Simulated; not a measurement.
**2H-MoS2 bilayer (2H stacking) in a perpendicular field**

Aim: how the 2H-MoS2 bilayer (2H stacking) screens a field along its normal, and what the field does to its bands. A positive field points along +c.

Program: an electronic-structure code. Level of theory: plane-wave DFT, PBE-D3(BJ), built-in PAW, in the first sound run; inputs show where later runs differ. Results are calculated unless marked as measured.

### 1. The starting structure

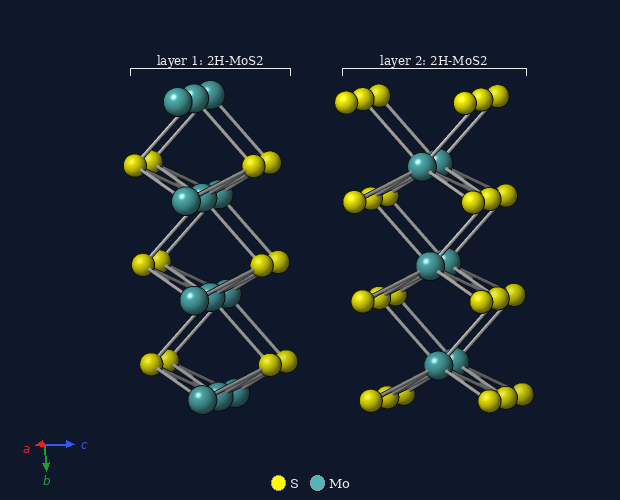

The cell as given, from the side, with the c axis across the page (sulfur yellow, molybdenum teal). 2×3×1 cells are drawn. Bonds to atoms that aren't drawn are left out. Some periodic images of atoms are drawn too.

The cell holds 6 atoms: 4 S and 2 Mo. Cell: a = 3.180 Å, b = 3.180 Å, c = 27.525 Å, α = 90.0°, β = 90.0°, γ = 120.0°. Regions: layer 1: 2H-MoS2, 3 atoms (2 S and 1 Mo); layer 2: 2H-MoS2, 3 atoms (2 S and 1 Mo). Vacuum lies along c.

### 2. Relaxation

The starting cell is a guess, so the in-plane lattice and the atoms are relaxed first, with the slab cut off from its images along the normal. The program lengthens the vector along the normal by itself, so c and the volume that it reports differ from the typed ones.

input.yaml reads:

```yaml
crystal:
  lattice:
    - [3.18, 0.0, 0.0]
    - [-1.59, 2.753960784, 0.0]
    - [0.0, 0.0, 27.525195476]
  atoms:
    - { symbol: S, position: [0.3333333333, 0.6666666667, 0.3269731548] }
    - { symbol: Mo, position: [0.0, 0.0, 0.3862388145] }
    - { symbol: S, position: [0.3333333333, 0.6666666667, 0.4455044742] }
    - { symbol: S, position: [0.0, 0.0, 0.5544955258] }
    - { symbol: Mo, position: [0.3333333333, 0.6666666667, 0.6137611855] }
    - { symbol: S, position: [0.0, 0.0, 0.6730268452] }
  periodic: [true, true, false]
kpoints:
  mp_grid: { grid: [12, 12, 1] }
hamiltonian:
  xc: pbe
  dispersion: d3bj
scf:
  occupations: { method: fermi_dirac, width: 0.05 }
  convergence: { dr2_threshold: 1.0e-09 }
relax:
  f_tol: 0.004
  max_steps: 90
  cell: {}
output:
  write_potential: true
  write_density: true
  volumetric_format: npy
```

On the command line:

```sh
dft run input.yaml --threads 4 --pin off --max-ram 6144MiB --backend cpu --events-out ev --progress --plain --runs-dir out
```

Numbers of over 12 decimals in the logs are rounded to 6 here.

What it wrote:

```text
Warning: crystal.periodic: the lattice vector that does not repeat stood 0.000° off the slab's normal, 27.525 Å along it as the deck builds it. The run solves the slab on a vector along the normal, 42.850 Å long, with every atom where it was (on the deck's vector they left 18.00 Å outside them, and the widest stretch free of ions among them is 3.00 Å). A fractional position that the run reports is one of the run's ce [...]
Warning: relax.cell: scf.convergence.dr2_threshold = 1e-9 eV is looser than the 1.57383960337e-10 eV advised for a relaxation that steers and ends on the stress (1e-10 eV for each atom of the cell: 6, times the square of relax.cell.stress_2d_tol = 0.05 N/m over 19.5 Å (the atoms' height at the walk's start and 5 Å past either face), 2.561e-2 GPa, over a crystal's default 0.05). What an SCF threshold leaves in a stress goes as its square root, and in the free energy as the threshold itself, and one threshold admits the most on a small cell: [figures from the program's tests cut] Set scf.convergence.dr2_threshold to 1.57383960337e-10 eV or tighter. [rest of the remark cut]
crystal.periodic: the lattice vector that does not repeat stood 0.000° off the slab's normal, 27.525 Å along it as the deck builds it. The run solves the slab on a vector along the normal, 42.850 Å long, with every atom where it was (on the deck's vector they left 18.00 Å outside them, and the widest stretch free of ions among them is 3.00 Å). A fractional position that the run reports is one of the run's cell, which [...]
Engine: dft, aarch64-unknown-linux-gnu
Pseudopotentials: kind: paw
Pseudopotential: S, paw, valence charge 6, recommended cutoff 420 eV (normal), S.paw
Pseudopotential: Mo, paw, valence charge 14, recommended cutoff 420 eV (normal), Mo.paw
Functional definition: PBE
  parameter kappa = 0.804
  parameter beta = 0.066725
  exchange = pbe_x(kappa = kappa, mu = beta*pi^2/3)
  correlation = pbe_c(beta = beta)
Crystal: 6 atoms, lattice volume = 375.266 Å³
Basis set: ecut = 420 eV, 7367 PW (Γ), exchange–correlation on 48×48×576 points (8 copies of the dense FFT grid, shifted against one another)
Bands: 32, of which v1, the nominal top of the filled ones, is band 26 counted from 1 (25 counted from 0)
Symmetry: 12 space group operations
Space group: P-3m1 (ITA 164), of the structure as read, at distance tolerance 7.2e-5 Å
k-points: 19 of 144
Non-local potential: S, projectors of the file, l = 0: 2, l = 1: 2, l = 2: 2
Non-local potential: Mo, projectors of the file, l = 0: 3, l = 1: 2, l = 2: 2, l = 3: 1
PAW form: soft (Blöchl's): semilocal exchange-correlation on the pseudo side does not see the compensation charge
PAW one-centre angular grid: S, 110 points (default); XC on 64 Gauss nodes
PAW one-centre angular grid: Mo, 590 points (default); XC on 64 Gauss nodes
Initial density: superposition of atomic densities (neutral atoms: chi_scale 0, normalization atom), corrected by the library's trained network
Initial wavefunctions: pseudopotential atomic-orbital guess
Functional: x = pbe(κ = 0.804, μ = 0.219515), c = pbe(β = 0.066725)
SCF iter   1: F=—  HF=-13527.581310 eV  |F-HF|=—  |Δ(HF+E_count)|=         —  Δρ=3.16e-3  dr2=1.08e-1  ethr=1.77e-3  ⟨swp⟩=13.4  Hψ=4616  notcnv=0
preconditioner: auto → Resta (q_TF=auto, 1.963 Å⁻¹)  ε∞=3.4  [insulator: Δε(μ)=1.252 eV  Ē_g=7.455 eV  σ=0.050 eV  W_gap=1.00  n_scr=26 (ndim 8)  ℏωp=11.5 eV  f_vac=0.692  D(μ)=0.00/eV (n_scr^D=0)  ε∞_Penn≈3.4  vacuum switching on, ρ_ref=4.0e-3 e/Å³]
SCF iter   2: F=—  HF=-13527.595205 eV  |F-HF|=—  |Δ(HF+E_count)|=   1.39e-2  Δρ=2.50e-3  dr2=1.29e-1  ethr=2.07e-4  ⟨swp⟩=4.1  Hψ=1369  notcnv=0  defer=3
SCF iter   3: F=—  HF=-13527.585444 eV  |F-HF|=—  |Δ(HF+E_count)|=   9.76e-3  Δρ=1.45e-3  dr2=2.14e-3  ethr=2.07e-4  ⟨swp⟩=2.6  Hψ=980  notcnv=0  defer=3
SCF iter   4: F=—  HF=-13527.590026 eV  |F-HF|=—  |Δ(HF+E_count)|=   4.58e-3  Δρ=4.65e-4  dr2=1.66e-3  ethr=4.12e-6  ⟨swp⟩=3.2  Hψ=1390  notcnv=0  defer=3
SCF iter   5: F=—  HF=-13527.590038 eV  |F-HF|=—  |Δ(HF+E_count)|=   1.20e-5  Δρ=1.24e-4  dr2=2.06e-4  ethr=3.20e-6  ⟨swp⟩=2.9  Hψ=963  notcnv=0  defer=3
SCF iter   6: F=—  HF=-13527.590023 eV  |F-HF|=—  |Δ(HF+E_count)|=   1.49e-5  Δρ=4.91e-5  dr2=6.39e-6  ethr=3.96e-7  ⟨swp⟩=3.3  Hψ=1161  notcnv=0  defer=3
SCF iter   7: F=—  HF=-13527.589921 eV  |F-HF|=—  |Δ(HF+E_count)|=   1.02e-4  Δρ=1.63e-5  dr2=3.46e-6  ethr=1.23e-8  ⟨swp⟩=3.3  Hψ=1474  notcnv=0  defer=3
SCF iter   8: F=—  HF=-13527.589911 eV  |F-HF|=—  |Δ(HF+E_count)|=   1.08e-5  Δρ=7.37e-6  dr2=6.15e-7  ethr=6.66e-9  ⟨swp⟩=2.2  Hψ=903  notcnv=0  defer=3
SCF iter   9: F=—  HF=-13527.589911 eV  |F-HF|=—  |Δ(HF+E_count)|=   5.25e-8  Δρ=1.15e-6  dr2=5.31e-9  ethr=1.18e-9  ⟨swp⟩=2.9  Hψ=1204  notcnv=0  defer=3
SCF iter  10: F=-13527.589911 eV  HF=-13527.589911 eV  |F-HF|=2.36e-11  |Δ(HF+E_count)|=   1.25e-9  Δρ=3.04e-7  dr2=5.50e-10  ethr=1.92e-12  ⟨swp⟩=13.6  Hψ=5659  notcnv=0
SCF 1 converged in 10 iterations: F = -13527.589911 eV  dr2 = 5.50e-10
  greatest PAW one-centre occupation: 0.998 electrons in one spin orbital (limit 2), on the Mo atom at site 4 (counted from 0), in its partial waves of l = 0
relax step   1: F+E_penalty+E_count = -13527.58991069 eV  Δ(F+E_penalty+E_count) = +0.000e0 eV  max|allowed force component| = 1.253e0 eV/Å  Δτ_max = 0.0000 Å  P = -7.663 N/m  Ω = 375.266 Å³  fix = [c, alpha, beta]  reactions: c -0.000 N/m  (10 SCF iters, accepted)
Crystal: 6 atoms, lattice volume = 374.060 Å³
Basis set: ecut = 420 eV, 7343 PW (Γ), exchange–correlation on 48×48×576 points (8 copies of the dense FFT grid, shifted against one another)
Initial density: handed on by an earlier stage of this run
Initial wavefunctions: those handed on with the density
iter 1 solved again at ethr=3.48e-4 eV; its pass at ethr=3.10e-3 eV (dr2=1.81e-1 eV) is discarded
SCF iter   1: F=—  HF=-13527.766038 eV  |F-HF|=—  |Δ(HF+E_count)|=         —  Δρ=7.52e-3  dr2=2.06e-1  ethr=3.48e-4  ⟨swp⟩=2.6  Hψ=5002  notcnv=0
eigensolver tolerance schedule calibrated: the retry pair's looser diagonalisation under-reported the residual by θ = 0.12 (0.13/decade); ethr = c·dr2/N_el runs at the constant in force after the calibration composes with the one it found (an armed cap, an earlier calibration), c = 5.9e-2
preconditioner: auto → Resta (q_TF=auto, 1.964 Å⁻¹)  ε∞=3.2  [insulator: Δε(μ)=0.911 eV  Ē_g=7.829 eV  σ=0.050 eV  W_gap=1.00  n_scr=26 (ndim 8)  ℏωp=11.5 eV  f_vac=0.703  D(μ)=0.00/eV (n_scr^D=0)  ε∞_Penn≈3.2  vacuum switching on, ρ_ref=4.4e-3 e/Å³]
[...]
SCF iter   3: F=—  HF=-13527.789355 eV  |F-HF|=—  |Δ(HF+E_count)|=   1.48e-3  Δρ=3.15e-3  dr2=1.06e-1  ethr=1.89e-4  ⟨swp⟩=3.8  Hψ=1341  notcnv=0  defer=3
SCF iter   4: F=—  HF=-13527.780977 eV  |F-HF|=—  |Δ(HF+E_count)|=   8.38e-3  Δρ=7.66e-4  dr2=3.06e-3  ethr=1.89e-4  ⟨swp⟩=3.4  Hψ=1015  notcnv=0  defer=4
SCF iter   5: F=—  HF=-13527.780614 eV  |F-HF|=—  |Δ(HF+E_count)|=   3.63e-4  Δρ=4.94e-4  dr2=2.24e-3  ethr=5.89e-6  ⟨swp⟩=3.9  Hψ=1566  notcnv=0  defer=2
SCF iter   6: F=—  HF=-13527.780427 eV  |F-HF|=—  |Δ(HF+E_count)|=   1.87e-4  Δρ=1.28e-4  dr2=1.43e-4  ethr=4.31e-6  ⟨swp⟩=2.6  Hψ=907  notcnv=0  defer=2
SCF iter   7: F=—  HF=-13527.780426 eV  |F-HF|=—  |Δ(HF+E_count)|=   7.01e-7  Δρ=5.66e-5  dr2=1.67e-5  ethr=2.74e-7  ⟨swp⟩=3.7  Hψ=1407  notcnv=0  defer=2
SCF iter   8: F=—  HF=-13527.780407 eV  |F-HF|=—  |Δ(HF+E_count)|=   1.90e-5  Δρ=1.01e-5  dr2=5.35e-7  ethr=3.22e-8  ⟨swp⟩=3.5  Hψ=1313  notcnv=0  defer=2
SCF iter   9: F=—  HF=-13527.780391 eV  |F-HF|=—  |Δ(HF+E_count)|=   1.66e-5  Δρ=2.23e-6  dr2=2.37e-8  ethr=1.03e-9  ⟨swp⟩=3.2  Hψ=1416  notcnv=0  defer=2
SCF iter  10: F=—  HF=-13527.780391 eV  |F-HF|=—  |Δ(HF+E_count)|=   1.91e-9  Δρ=7.21e-7  dr2=1.50e-9  ethr=4.55e-11  ⟨swp⟩=3.4  Hψ=1389  notcnv=0  defer=2
SCF iter  11: F=-13527.780391 eV  HF=-13527.780391 eV  |F-HF|=1.42e-10  |Δ(HF+E_count)|=  8.11e-10  Δρ=1.23e-7  dr2=6.39e-11  ethr=1.92e-12  ⟨swp⟩=12.5  Hψ=5292  notcnv=0
SCF 3 converged in 11 iterations: F = -13527.780391 eV  dr2 = 6.39e-11
relax step   3: F+E_penalty+E_count = -13527.78039076 eV  Δ(F+E_penalty+E_count) = -5.276e-2 eV  max|allowed force component| = 2.173e-1 eV/Å  Δτ_max = 0.1800 Å  P = +0.399 N/m  Ω = 367.283 Å³  energy of the carried Pulay correction = +2.396e-4 eV  fix = [c, alpha, beta]  reactions: c +0.000 N/m  (11 SCF iters, accepted)
[...]
relax step   4: F+E_penalty+E_count = -13527.79857593 eV  Δ(F+E_penalty+E_count) = -1.819e-2 eV  max|allowed force component| = 2.911e-2 eV/Å  Δτ_max = 0.1462 Å  P = -0.095 N/m  Ω = 368.493 Å³  energy of the carried Pulay correction = +2.030e-4 eV  fix = [c, alpha, beta]  reactions: c -0.000 N/m  (10 SCF iters, accepted)
[...]
relax step   5: F+E_penalty+E_count = -13527.79977470 eV  Δ(F+E_penalty+E_count) = -1.199e-3 eV  max|allowed force component| = 5.865e-3 eV/Å  Δτ_max = 0.0304 Å  P = +0.010 N/m  Ω = 368.582 Å³  energy of the carried Pulay correction = +2.003e-4 eV  fix = [c, alpha, beta]  reactions: c +0.000 N/m  (10 SCF iters, accepted)
[...]
relax step   6: F+E_penalty+E_count = -13527.79980924 eV  Δ(F+E_penalty+E_count) = -3.454e-5 eV  max|allowed force component| = 6.191e-4 eV/Å  Δτ_max = 0.0054 Å  P = -0.009 N/m  Ω = 368.631 Å³  energy of the carried Pulay correction = +1.988e-4 eV  fix = [c, alpha, beta]  reactions: c -0.000 N/m  (9 SCF iters, accepted)
Initial wavefunctions: pseudopotential atomic-orbital guess (no wavefunctions were taken with the density)
iter 1 solved again at ethr=8.50e-8 eV; its pass at ethr=3.10e-3 eV (dr2=4.42e-5 eV) is discarded
SCF iter   1: F=—  HF=-13527.799642 eV  |F-HF|=—  |Δ(HF+E_count)|=         —  Δρ=1.36e-5  dr2=1.04e-7  ethr=8.50e-8  ⟨swp⟩=6.5  Hψ=8055  notcnv=0
preconditioner: auto → Resta (q_TF=auto, 1.968 Å⁻¹)  ε∞=3.2  [insulator: Δε(μ)=1.211 eV  Ē_g=7.792 eV  σ=0.050 eV  W_gap=1.00  n_scr=26 (ndim 8)  ℏωp=11.6 eV  f_vac=0.700  D(μ)=0.00/eV (n_scr^D=0)  ε∞_Penn≈3.2  vacuum switching on, ρ_ref=4.4e-3 e/Å³]
SCF iter   2: F=—  HF=-13527.799599 eV  |F-HF|=—  |Δ(HF+E_count)|=   4.34e-5  Δρ=6.48e-6  dr2=2.35e-8  ethr=2.00e-10  ⟨swp⟩=3.9  Hψ=1870  notcnv=0
SCF iter   3: F=—  HF=-13527.799599 eV  |F-HF|=—  |Δ(HF+E_count)|=   1.96e-8  Δρ=1.85e-6  dr2=2.03e-8  ethr=4.51e-11  ⟨swp⟩=2.9  Hψ=1291  notcnv=0
SCF iter   4: F=—  HF=-13527.799599 eV  |F-HF|=—  |Δ(HF+E_count)|=   1.23e-9  Δρ=6.94e-7  dr2=1.59e-9  ethr=3.91e-11  ⟨swp⟩=2.9  Hψ=999  notcnv=0
SCF iter   5: F=-13527.799599 eV  HF=-13527.799599 eV  |F-HF|=3.35e-10  |Δ(HF+E_count)|=  3.93e-10  Δρ=1.98e-7  dr2=7.58e-11  ethr=1.92e-12  ⟨swp⟩=14.5  Hψ=5267  notcnv=0
SCF 7 converged in 5 iterations: F = -13527.799599 eV  dr2 = 7.58e-11
relax step   7: F+E_penalty+E_count = -13527.79959859 eV  Δ(F+E_penalty+E_count) = +2.106e-4 eV  max|allowed force component| = 6.169e-4 eV/Å  Δτ_max = 0.0000 Å  P = -0.007 N/m  Ω = 368.631 Å³  fix = [c, alpha, beta]  reactions: c -0.000 N/m  stress off target by 6.94e-3 N/m on what of the cell is left free  SCF on the basis re-selected at this cell (its energy is not comparable with the rows above)  (5 SCF iters)
basis re-selected at this cell: Δ(F+E_penalty+E_count) = +2.106e-4 eV, ΔP = +0.002 N/m vs the last step (what re-selecting the basis moved, of the pressure what is left beyond the Pulay correction that the steps carried, after the strain that the cell walked since its last selection, with what the two solves' SCF thresholds leave and, on support functions, any second-order correction that the steps lacked; it is no m [...]
SCF converged after 5 iterations
Free energy (F): -13527.799599 eV
Harris-Foulkes:  -13527.799599 eV  (|F-HF|=3.35e-10)
Internal energy: -13527.799598 eV  (E = F + TS)
E sigma→0 (E₀):  -13527.799598 eV
Entropy (-TS):   -0.000000 eV (-0.000 meV/atom)
Fermi energy:    -4.866122 eV
--- Per-component energies (eV) ---
  E_band       = -1152.434697
  E_kinetic    = 1313.415526
  E_local      = -201712.442020  (includes V_loc(G=0)·N_el)
  E_nonlocal   = 398.408916
  E_hartree    = 99982.846490
  E_xc         = -757.545382
  E_vxc        = -810.724896  (∫ρ·V_xc dr)
  E_paw        = -8803.142544  (= ΣΔE_a)
  E_vpaw       = -306.785286  (= ΣTr[D̂ρ^β])
  E_aug_tail   = 0.000080  (compensation charges beyond the density's cutoff)
  E_ewald      = 96052.911371
  E_disp       = -2.252035  (pairwise vdW)
  E_smearing   = -0.000000  (= −TS)
  E_closure    = -0.000000  (closes the sum)
  Σ components = -13527.799599   (vs F -13527.799599, Δ=0.00e0)
--- Forces (eV/Å), atoms counted from 1 ---
  atom   1  S     -0.00000000     0.00000000     0.00007622
  atom   2  Mo     0.00000000     0.00000000     0.00061692
  atom   3  S     -0.00000000     0.00000000    -0.00012774
  atom   4  S     -0.00000000    -0.00000000     0.00012774
  atom   5  Mo     0.00000000    -0.00000000    -0.00061692
  atom   6  S     -0.00000000    -0.00000000    -0.00007622
  max |Σ_I F_I| component: 1.27e-17 eV/Å
--- 2D stress c σ (N/m, compression-positive) ---
       -0.006942       0.000000      -0.000000
        0.000000      -0.006942      -0.000000
       -0.000000      -0.000000      -0.000000
  P = ½ c Tr σ = -0.0069 N/m
--- Band table (eV; the first three rows and the last of 19) ---
  k-point 0: bands = [... 22 lower, -7.3622, -7.2075, -6.1877, -5.4246, -3.1042, -3.1042, -3.0806, -3.0806, ... 2 higher]
  k-point 1: bands = [... 22 lower, -7.2348, -6.8491, -6.2021, -5.5768, -3.2223, -3.2082, -3.1302, -3.0771, ... 2 higher]
  k-point 2: bands = [... 22 lower, -7.2089, -6.7955, -6.3405, -6.0678, -3.6765, -3.4502, -3.3217, -3.3088, ... 2 higher]
  k-point 18: bands = [... 22 lower, -8.0704, -8.0704, -5.9822, -5.8823, -4.1396, -4.1396, -3.2104, -2.6210, ... 2 higher]
  the weakly bound empty levels are not read free of the cell's end (no_gap_told)
--- Relaxed structure (6 steps of the walk, 6 accepted, 1 SCFs on fresh bases) ---
  F+E_penalty+E_count = -13527.79959859 eV   max|allowed force component| = 6.169e-4 eV/Å   (the final SCF, on the basis selected at the relaxed cell)
  cell:  # Å, volume = 368.6306 Å³
    - [3.151759, 0, 0]
    - [-1.575879, 2.729503, 0]
    - [0, 0, 42.850391]
  atoms:
    - { symbol: S, position: [0.333333, 0.666667, 0.213888] }
    - { symbol: Mo, position: [-2.938670847161162e-17, -5.414748768149112e-17, 0.250471] }
    - { symbol: S, position: [0.333333, 0.666667, 0.287018] }
    - { symbol: S, position: [-3.031197166112875e-17, -5.599801406052543e-17, 0.355338] }
    - { symbol: Mo, position: [0.333333, 0.666667, 0.391885] }
    - { symbol: S, position: [-3.117850564584545e-17, -5.773108202995886e-17, 0.428467] }
```

Elapsed: 35 s, on 4 threads of Arm Neoverse V2, shared host; peak memory 0.82 GiB.

Relaxation path:

| step | energy less that of the first step (eV) | largest force component (eV/Å) | volume (Å³) |
| --- | --- | --- | --- |
| 1 | 0.0000 | 1.2534 | 375.27 |
| 2 | -0.1377 | 0.8107 | 374.06 |
| 3 | -0.1905 | 0.2173 | 367.28 |
| 4 | -0.2087 | 0.0291 | 368.49 |
| 5 | -0.2099 | 0.0059 | 368.58 |
| 6 | -0.2099 | 0.0006 | 368.63 |
| 7* | -0.2097 | 0.0006 | 368.63 |

Relaxation steps marked * repeat the geometry before them on a plane-wave basis chosen anew for their cell, so energy and pressure can jump there.

The run keeps the 12 symmetry operations that it works with, so distortions that break them were not tested.

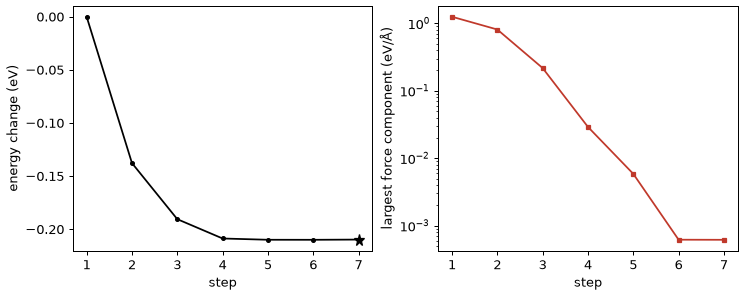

Energy and largest force along the relaxation. Stars mark steps on a basis chosen anew.

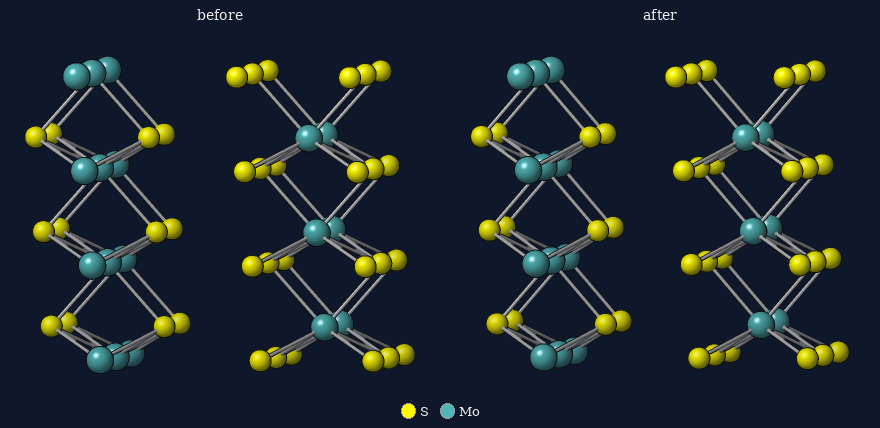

Before and after, at one scale. Bonds to atoms that aren't drawn are left out.

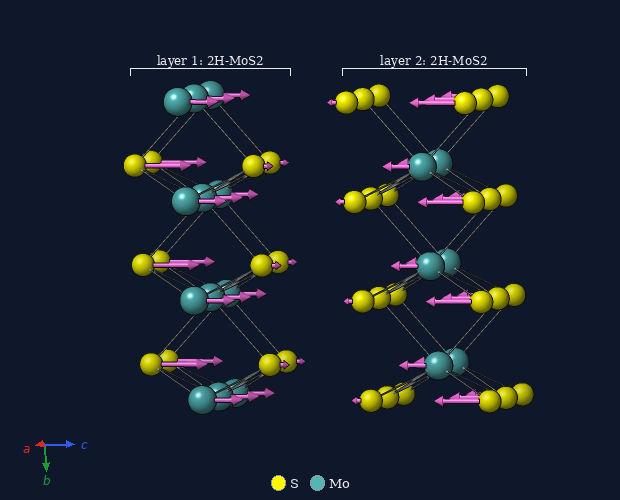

Displacements in the relaxation, exaggerated, measured against the changing cell; the longest in the cell stands for 0.17 Å. Bonds to atoms that aren't drawn are left out. 2×3×1 cells are drawn. Some periodic images of atoms are drawn too.

| cell as run | before | after | change |
| --- | --- | --- | --- |
| a (Å) | 3.180 | 3.152 | -0.9 % |
| b (Å) | 3.180 | 3.152 | -0.9 % |

The atoms that moved most (Å, along periodic axes as changes of fractional coordinates times the final cell, across vacuum about the mean position):

| atom | dx | dy | dz | length |
| --- | --- | --- | --- | --- |
| S1 | 0.000 | 0.000 | 0.165 | 0.165 |
| S6 | 0.000 | 0.000 | -0.165 | 0.165 |
| Mo5 | 0.000 | 0.000 | -0.101 | 0.101 |
| Mo2 | 0.000 | 0.000 | 0.101 | 0.101 |
| S3 | 0.000 | 0.000 | 0.036 | 0.036 |
| S4 | 0.000 | 0.000 | -0.036 | 0.036 |

The relaxed structure:

```xyz
6
Lattice="3.1518 0.0000 0.0000 -1.5759 2.7295 0.0000 0.0000 0.0000 42.8504" Properties=species:S:1:pos:R:3
S     0.0000    1.8197    9.1652
Mo    0.0000    0.0000   10.7328
S     0.0000    1.8197   12.2988
S     0.0000    0.0000   15.2264
Mo    0.0000    1.8197   16.7924
S     0.0000    0.0000   18.3600
```

The lattice constant a goes from 3.180 to 3.152 Å.

(Part 1 of 4 ends here.)

[Logs are printed without paths, hosts, clocks, repeated set-up lines and the standing remarks that a program may print on its own settings, such as how far it seeks lower states.]

[Hosts, paths, dates, database ids (printed as entryN), source tags and the programs' standing remarks are cut or masked in the printed files.]

[Maps of the electrostatic potential energy from the program leave out the sawtooth potential of an applied field or a dipole correction, so their vacuum need not be flat; planar profiles and work functions include it.]
